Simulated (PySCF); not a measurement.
# CH₆N₂OSi₂: core binding energies at several levels of theory

How much do the core binding energies of CH₆N₂OSi₂ (`O=CN1[SiH2]N[SiH2]1`) depend on the level of theory, and what does each level cost?

Computed with PySCF 2.14.0, with density-fitted response routines of our own, on a single molecule in the gas phase. Atoms are numbered from 0 throughout.

**1. The molecule as given**

12 atoms, charge 0, multiplicity 1; geometry from: PBE0-D3(BJ)/def2-SVP.

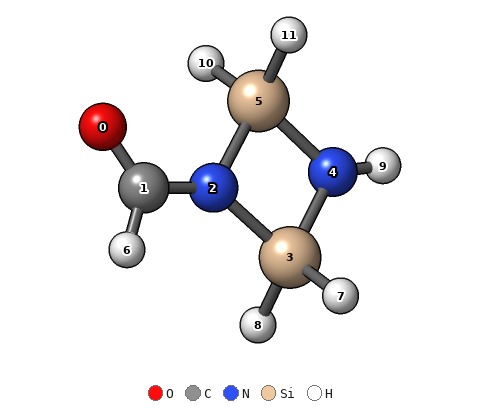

The starting geometry (oxygen red, carbon grey, nitrogen blue, silicon light orange, hydrogen white), atoms numbered; sticks join atoms by distance.

**2. Core-electron binding energies: SCAN, X2C**

What the job is given:

```
{"job": {"kind": "xps"}, "charge": 0, "multiplicity": 1}
O      2.590789     0.034676     1.111441
C      1.734760    -0.719423     0.711011
N      0.537450    -0.307062     0.212455
Si    -0.953542    -0.993731    -0.458119
N     -1.485711     0.655080    -0.606906
Si    -0.028984     1.375821     0.048213
H      1.870162    -1.828172     0.722101
H     -0.758532    -1.749411    -1.731492
H     -1.714382    -1.863336     0.487954
H     -2.348613     1.059612    -0.939577
H     -0.192696     2.105777     1.336472
H      0.768187     2.205690    -0.897760
```

With the program's defaults for keys left out, this is: delta-SCF UKS SCAN, pcX-2 on the ionised atom, pcseg-1 elsewhere, spin-free X2C.

The run is started by

```
$ OMP_NUM_THREADS=1 python probes_run.py task.json out
```

One launch serves the whole session: the jobs run in the order shown.

Output:

```text
ground state, core basis on atom 0 (O), 153 functions
  cycle   1  E = -806.41708250  |g| = 1.00e+00
  cycle   2  E = -804.53694114  |g| = 2.79e+00
  cycle   3  E = -806.50040061  |g| = 6.69e-01
  cycle   4  E = -806.60257663  |g| = 1.98e-01
  cycle   5  E = -806.61085337  |g| = 5.53e-02
  cycle   6  E = -806.61144674  |g| = 3.32e-02
  cycle   7  E = -806.61169323  |g| = 7.45e-03
  cycle   8  E = -806.61170719  |g| = 2.51e-03
  cycle   9  E = -806.61170936  |g| = 6.22e-04
  cycle  10  E = -806.61170814  |g| = 1.91e-04
  E(ground) = -806.68657935 Eh
hole in O 1s of atom 0
  cycle   1  E = -786.03273648  |g| = 2.22e+00
  cycle   2  E = -784.38768123  |g| = 2.47e+00
  cycle   3  E = -786.18125011  |g| = 1.15e+00
  cycle   4  E = -786.82686828  |g| = 3.55e-01
  cycle   5  E = -786.86095540  |g| = 1.61e-01
  cycle   6  E = -786.86899755  |g| = 9.26e-02
  cycle   7  E = -786.87288229  |g| = 2.25e-02
  cycle   8  E = -786.87311252  |g| = 6.54e-03
  cycle   9  E = -786.87313397  |g| = 1.50e-03
  cycle  10  E = -786.87313493  |g| = 7.59e-04
  cycle  11  E = -786.87313675  |g| = 4.02e-04
  E(ion) = -786.94889473 Eh   <S^2> = 0.7656   hole on atom = 1.000   binding energy = 537.090 eV
ground state, core basis on atom 1 (C), 153 functions
  cycle   1  E = -806.58688456  |g| = 8.51e-02
  cycle   2  E = -806.58213524  |g| = 1.67e-01
  cycle   3  E = -806.58747646  |g| = 3.03e-02
  cycle   4  E = -806.58764457  |g| = 1.08e-02
  cycle   5  E = -806.58767145  |g| = 1.12e-03
  cycle   6  E = -806.58766894  |g| = 2.53e-04
  E(ground) = -806.66467372 Eh
hole in C 1s of atom 1
  cycle   1  E = -795.23899254  |g| = 1.50e+00
  cycle   2  E = -792.86481763  |g| = 2.43e+00
  cycle   3  E = -795.30769163  |g| = 9.57e-01
  cycle   4  E = -795.64141500  |g| = 6.02e-01
  cycle   5  E = -795.65747111  |g| = 5.48e-01
  cycle   6  E = -795.78321698  |g| = 1.49e-01
  cycle   7  E = -795.79346378  |g| = 2.69e-02
  cycle   8  E = -795.79384697  |g| = 6.80e-03
  cycle   9  E = -795.79387318  |g| = 2.94e-03
  cycle  10  E = -795.79387957  |g| = 2.01e-03
  cycle  11  E = -795.79388083  |g| = 7.35e-04
  cycle  12  E = -795.79388277  |g| = 3.37e-04
  E(ion) = -795.86894652 Eh   <S^2> = 0.7785   hole on atom = 1.000   binding energy = 293.767 eV
ground state, core basis on atom 2 (N), 153 functions
  cycle   1  E = -806.60022056  |g| = 7.60e-02
  cycle   2  E = -806.59978755  |g| = 5.36e-02
  cycle   3  E = -806.59933338  |g| = 7.15e-02
  cycle   4  E = -806.60035242  |g| = 9.43e-03
  cycle   5  E = -806.60037313  |g| = 2.19e-03
  cycle   6  E = -806.60037179  |g| = 2.35e-04
  E(ground) = -806.67593759 Eh
hole in N 1s of atom 2
  cycle   1  E = -791.00263654  |g| = 1.88e+00
  cycle   2  E = -789.67410324  |g| = 2.50e+00
  cycle   3  E = -791.43993711  |g| = 8.41e-01
  cycle   4  E = -791.54158416  |g| = 6.84e-01
  cycle   5  E = -791.72561585  |g| = 9.71e-02
  cycle   6  E = -791.72836831  |g| = 4.58e-02
  cycle   7  E = -791.72927292  |g| = 1.36e-02
  cycle   8  E = -791.72935735  |g| = 3.92e-03
  cycle   9  E = -791.72936509  |g| = 1.18e-03
  cycle  10  E = -791.72936601  |g| = 3.99e-04
  E(ion) = -791.80286830 Eh   <S^2> = 0.7672   hole on atom = 1.000   binding energy = 404.717 eV
ground state, core basis on atom 3 (Si), 164 functions
  cycle   1  E = -806.68475628  |g| = 2.89e-01
  cycle   2  E = -806.68477073  |g| = 5.29e-02
  cycle   3  E = -806.68457923  |g| = 5.34e-02
  cycle   4  E = -806.68502688  |g| = 2.20e-02
  cycle   5  E = -806.68512613  |g| = 5.56e-03
  cycle   6  E = -806.68513087  |g| = 1.01e-03
  cycle   7  E = -806.68513274  |g| = 1.65e-04
  E(ground) = -806.72142277 Eh
hole in Si 1s of atom 3
  cycle   1  E = -737.71685410  |g| = 4.35e+00
  cycle   2  E = -735.63012941  |g| = 2.78e+00
  cycle   3  E = -733.98312913  |g| = 2.56e+00
  cycle   4  E = -738.55439704  |g| = 6.59e-01
  cycle   5  E = -738.54972821  |g| = 7.09e-01
  cycle   6  E = -738.75932856  |g| = 1.67e-01
  cycle   7  E = -738.77111745  |g| = 4.27e-02
  cycle   8  E = -738.77143816  |g| = 3.70e-02
  cycle   9  E = -738.77212256  |g| = 5.38e-03
  cycle  10  E = -738.77213412  |g| = 2.55e-03
  cycle  11  E = -738.77213900  |g| = 1.02e-03
  cycle  12  E = -738.77213868  |g| = 1.67e-04
  E(ion) = -738.81575289 Eh   <S^2> = 0.7522   hole on atom = 1.000   binding energy = 1847.807 eV
hole in Si 2p of atom 3
  cycle   1  E = -802.38136695  |g| = 1.24e+00
  cycle   2  E = -800.23213384  |g| = 1.99e+00
  cycle   3  E = -801.98245714  |g| = 1.21e+00
  cycle   4  E = -802.65770162  |g| = 2.77e-01
  cycle   5  E = -802.66839754  |g| = 2.84e-01
  cycle   6  E = -802.70521089  |g| = 3.21e-02
  cycle   7  E = -802.70553759  |g| = 2.11e-02
  cycle   8  E = -802.70572498  |g| = 1.00e-02
  cycle   9  E = -802.70577225  |g| = 1.62e-03
  cycle  10  E = -802.70577284  |g| = 3.38e-04
  E(ion) = -802.75269820 Eh   <S^2> = 0.7519   hole on atom = 1.003   binding energy = 107.994 eV
  2p3/2 = 107.825 eV   2p1/2 = 108.452 eV
ground state, core basis on atom 4 (N), 153 functions
  cycle   1  E = -806.60022203  |g| = 7.56e-02
  cycle   2  E = -806.60020159  |g| = 2.61e-02
  cycle   3  E = -806.60003198  |g| = 3.95e-02
  cycle   4  E = -806.60034509  |g| = 1.22e-02
  cycle   5  E = -806.60037398  |g| = 1.87e-03
  cycle   6  E = -806.60037654  |g| = 4.36e-04
  E(ground) = -806.67546445 Eh
hole in N 1s of atom 4
  cycle   1  E = -791.01893629  |g| = 1.87e+00
  cycle   2  E = -787.83686910  |g| = 2.71e+00
  cycle   3  E = -791.02162163  |g| = 1.19e+00
  cycle   4  E = -791.61989148  |g| = 5.33e-01
  cycle   5  E = -791.67409175  |g| = 3.76e-01
  cycle   6  E = -791.73450297  |g| = 8.39e-02
  cycle   7  E = -791.73789022  |g| = 1.34e-02
  cycle   8  E = -791.73794279  |g| = 8.27e-03
  cycle   9  E = -791.73797259  |g| = 1.97e-03
  cycle  10  E = -791.73797532  |g| = 6.86e-04
  cycle  11  E = -791.73797722  |g| = 2.15e-04
  E(ion) = -791.81175595 Eh   <S^2> = 0.7653   hole on atom = 1.000   binding energy = 404.462 eV
```

It took 45 s on 1 thread of Intel Xeon Platinum 8488C, shared host; peak memory 0.55 GiB.

The holes in one table. −ε is the ground-state orbital energy:

```
       hole  stands for                                       environment  ΔSCF (eV; 2p as the shell's mean)  −ε (eV)   ⟨S²⟩
  O1s on O0          O0                        amide-type carbonyl oxygen                             537.09    516.0  0.766
  C1s on C1          C1                             amide carbonyl carbon                             293.77    276.5  0.778
  N1s on N2          N2                               amide-type nitrogen                             404.72    386.3  0.767
Si1s on Si3    Si3, Si5                                                                              1847.81   1794.5  0.752
Si2p on Si3    Si3, Si5                                                                               108.03     97.2  0.752
  N1s on N4          N4  nitrogen bonded to 2 Si, H, in a 4-membered ring                             404.46    385.8  0.765
```

Each hole run stands for the others of its class of like atoms.

With the spin-orbit splitting: Si3 2p3/2 107.82, 2p1/2 108.45 eV. The table gives each 2p level as the mean over the whole 2p shell (two parts 2p3/2, one part 2p1/2), which differs a little from the single hole in the log.

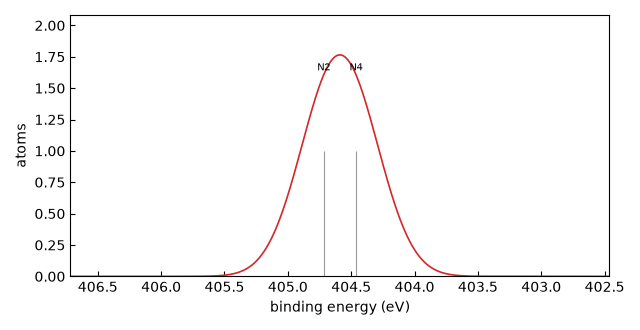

The N1s photoelectron lines, weighted by the number of atoms. Lines are broadened to a width of 0.60 eV (Gaussian).

**3. Core holes by ΔSCF: B3LYP, X2C**

Settings changed since step 2:

```diff
@@ -1,2 +1,2 @@
-{"job": {"kind": "xps"}, "charge": 0, "multiplicity": 1}
+{"job": {"kind": "xps", "xc": "B3LYP"}, "charge": 0, "multiplicity": 1}
 O      2.590789     0.034676     1.111441
```

Level: delta-SCF UKS B3LYP, pcX-2 on the ionised atom, pcseg-1 elsewhere, spin-free X2C.

Output:

```text
ground state, core basis on atom 0 (O), 153 functions
  cycle   1  E = -806.57160169  |g| = 9.85e-01
  cycle   2  E = -805.60991002  |g| = 2.30e+00
  cycle   3  E = -806.72731201  |g| = 3.78e-01
  cycle   4  E = -806.75262682  |g| = 1.75e-01
  cycle   5  E = -806.75897945  |g| = 2.08e-02
  cycle   6  E = -806.75906980  |g| = 9.95e-03
  cycle   7  E = -806.75909009  |g| = 3.48e-03
  cycle   8  E = -806.75909105  |g| = 8.49e-04
  cycle   9  E = -806.75909256  |g| = 1.82e-04
  E(ground) = -806.75888169 Eh
hole in O 1s of atom 0
  cycle   1  E = -786.19354908  |g| = 2.23e+00
  cycle   2  E = -785.45681230  |g| = 2.32e+00
  cycle   3  E = -786.80463350  |g| = 6.85e-01
  cycle   4  E = -786.89002697  |g| = 5.41e-01
  cycle   5  E = -787.02711369  |g| = 5.54e-02
  cycle   6  E = -787.02819559  |g| = 2.61e-02
  cycle   7  E = -787.02845876  |g| = 7.84e-03
  cycle   8  E = -787.02848856  |g| = 2.23e-03
  cycle   9  E = -787.02849227  |g| = 6.30e-04
  cycle  10  E = -787.02849183  |g| = 3.00e-04
  E(ion) = -787.02827476 Eh   <S^2> = 0.7583   hole on atom = 1.000   binding energy = 536.897 eV
ground state, core basis on atom 1 (C), 153 functions
  cycle   1  E = -806.73549507  |g| = 6.32e-02
  cycle   2  E = -806.73398595  |g| = 1.02e-01
  cycle   3  E = -806.73583917  |g| = 2.15e-02
  cycle   4  E = -806.73590808  |g| = 1.00e-02
  cycle   5  E = -806.73593010  |g| = 1.14e-03
  cycle   6  E = -806.73592975  |g| = 1.24e-04
  E(ground) = -806.73571038 Eh
hole in C 1s of atom 1
  cycle   1  E = -795.39021324  |g| = 1.51e+00
  cycle   2  E = -793.20386691  |g| = 2.35e+00
  cycle   3  E = -795.51594153  |g| = 9.04e-01
  cycle   4  E = -795.84624688  |g| = 4.79e-01
  cycle   5  E = -795.87785134  |g| = 3.70e-01
  cycle   6  E = -795.92758988  |g| = 1.34e-01
  cycle   7  E = -795.93535888  |g| = 1.46e-02
  cycle   8  E = -795.93545175  |g| = 7.11e-03
  cycle   9  E = -795.93547563  |g| = 2.63e-03
  cycle  10  E = -795.93548001  |g| = 8.45e-04
  cycle  11  E = -795.93547991  |g| = 3.44e-04
  E(ion) = -795.93526770 Eh   <S^2> = 0.7646   hole on atom = 1.000   binding energy = 293.895 eV
ground state, core basis on atom 2 (N), 153 functions
  cycle   1  E = -806.74657582  |g| = 5.63e-02
  cycle   2  E = -806.74627914  |g| = 4.60e-02
  cycle   3  E = -806.74647466  |g| = 3.50e-02
  cycle   4  E = -806.74670408  |g| = 1.00e-02
  cycle   5  E = -806.74672369  |g| = 8.73e-04
  cycle   6  E = -806.74672249  |g| = 1.53e-04
  E(ground) = -806.74649423 Eh
hole in N 1s of atom 2
  cycle   1  E = -791.16328864  |g| = 1.89e+00
  cycle   2  E = -790.14807949  |g| = 2.36e+00
  cycle   3  E = -791.70550574  |g| = 6.74e-01
  cycle   4  E = -791.76062069  |g| = 5.62e-01
  cycle   5  E = -791.87905535  |g| = 6.19e-02
  cycle   6  E = -791.88020837  |g| = 2.61e-02
  cycle   7  E = -791.88049224  |g| = 6.28e-03
  cycle   8  E = -791.88050871  |g| = 1.97e-03
  cycle   9  E = -791.88051097  |g| = 3.86e-04
  E(ion) = -791.88041524 Eh   <S^2> = 0.7593   hole on atom = 1.000   binding energy = 404.527 eV
ground state, core basis on atom 3 (Si), 164 functions
  cycle   1  E = -806.80594124  |g| = 1.71e-01
  cycle   2  E = -806.80561995  |g| = 7.33e-02
  cycle   3  E = -806.80534888  |g| = 7.56e-02
  cycle   4  E = -806.80642772  |g| = 2.16e-02
  cycle   5  E = -806.80651239  |g| = 5.97e-03
  cycle   6  E = -806.80652036  |g| = 6.05e-04
  cycle   7  E = -806.80652079  |g| = 1.29e-04
  E(ground) = -806.80629473 Eh
hole in Si 1s of atom 3
  cycle   1  E = -737.87664704  |g| = 4.39e+00
  cycle   2  E = -736.30025891  |g| = 2.67e+00
  cycle   3  E = -734.96047732  |g| = 2.33e+00
  cycle   4  E = -738.81341775  |g| = 5.20e-01
  cycle   5  E = -738.82836776  |g| = 5.31e-01
  cycle   6  E = -738.94291445  |g| = 1.24e-01
  cycle   7  E = -738.94922598  |g| = 2.35e-02
  cycle   8  E = -738.94941396  |g| = 1.59e-02
  cycle   9  E = -738.94952713  |g| = 2.26e-03
  cycle  10  E = -738.94952893  |g| = 1.01e-03
  cycle  11  E = -738.94952851  |g| = 3.75e-04
  E(ion) = -738.94932345 Eh   <S^2> = 0.7517   hole on atom = 1.000   binding energy = 1846.482 eV
hole in Si 2p of atom 3
  cycle   1  E = -802.50831744  |g| = 1.23e+00
  cycle   2  E = -801.05292840  |g| = 1.85e+00
  cycle   3  E = -802.38944498  |g| = 9.94e-01
  cycle   4  E = -802.81333024  |g| = 1.85e-01
  cycle   5  E = -802.81908241  |g| = 1.90e-01
  cycle   6  E = -802.83454394  |g| = 3.14e-02
  cycle   7  E = -802.83496584  |g| = 1.29e-02
  cycle   8  E = -802.83503436  |g| = 3.51e-03
  cycle   9  E = -802.83503975  |g| = 1.09e-03
  cycle  10  E = -802.83503979  |g| = 5.38e-04
  cycle  11  E = -802.83503980  |g| = 1.31e-04
  E(ion) = -802.83484093 Eh   <S^2> = 0.7525   hole on atom = 1.002   binding energy = 108.069 eV
  2p3/2 = 107.819 eV   2p1/2 = 108.440 eV
ground state, core basis on atom 4 (N), 153 functions
  cycle   1  E = -806.74676278  |g| = 5.62e-02
  cycle   2  E = -806.74664704  |g| = 3.45e-02
  cycle   3  E = -806.74672949  |g| = 2.97e-02
  cycle   4  E = -806.74690485  |g| = 5.83e-03
  cycle   5  E = -806.74691437  |g| = 2.04e-03
  cycle   6  E = -806.74691505  |g| = 1.76e-04
  E(ground) = -806.74651855 Eh
hole in N 1s of atom 4
  cycle   1  E = -791.17837152  |g| = 1.88e+00
  cycle   2  E = -789.61162034  |g| = 2.43e+00
  cycle   3  E = -791.62938172  |g| = 7.51e-01
  cycle   4  E = -791.75688001  |g| = 5.83e-01
  cycle   5  E = -791.87310187  |g| = 1.89e-01
  cycle   6  E = -791.88739396  |g| = 5.52e-02
  cycle   7  E = -791.88865866  |g| = 1.65e-02
  cycle   8  E = -791.88876311  |g| = 5.50e-03
  cycle   9  E = -791.88877743  |g| = 9.90e-04
  cycle  10  E = -791.88877825  |g| = 4.36e-04
  E(ion) = -791.88851934 Eh   <S^2> = 0.7587   hole on atom = 1.000   binding energy = 404.307 eV
```

Wall time 59 s (1 thread of Intel Xeon Platinum 8488C, shared host); peak memory 0.7 GiB.

Binding energies by hole, beside the orbital energy of the ground state; the difference holds orbital relaxation and, for a density functional, its self-interaction error:

```
       hole  stands for                                       environment  ΔSCF (eV; 2p as the shell's mean)  −ε (eV)   ⟨S²⟩
  O1s on O0          O0                        amide-type carbonyl oxygen                             536.90    520.2  0.758
  C1s on C1          C1                             amide carbonyl carbon                             293.90    279.8  0.765
  N1s on N2          N2                               amide-type nitrogen                             404.53    389.9  0.759
Si1s on Si3    Si3, Si5                                                                              1846.48   1804.0  0.752
Si2p on Si3    Si3, Si5                                                                               108.03     99.8  0.752
  N1s on N4          N4  nitrogen bonded to 2 Si, H, in a 4-membered ring                             404.31    389.5  0.759
```

Each hole run stands for the others of its class of like atoms.

With the spin-orbit splitting: Si3 2p3/2 107.82, 2p1/2 108.44 eV. The table gives each 2p level as the mean over the whole 2p shell (two parts 2p3/2, one part 2p1/2), which differs a little from the single hole in the log.

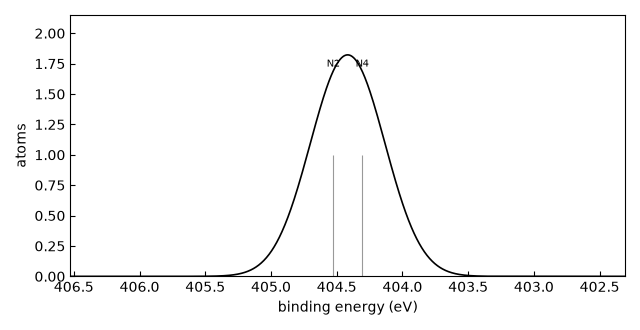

The N1s photoelectron lines, weighted by the number of atoms. Lines are broadened to a width of 0.60 eV (Gaussian).

[end of part 1 of 4]
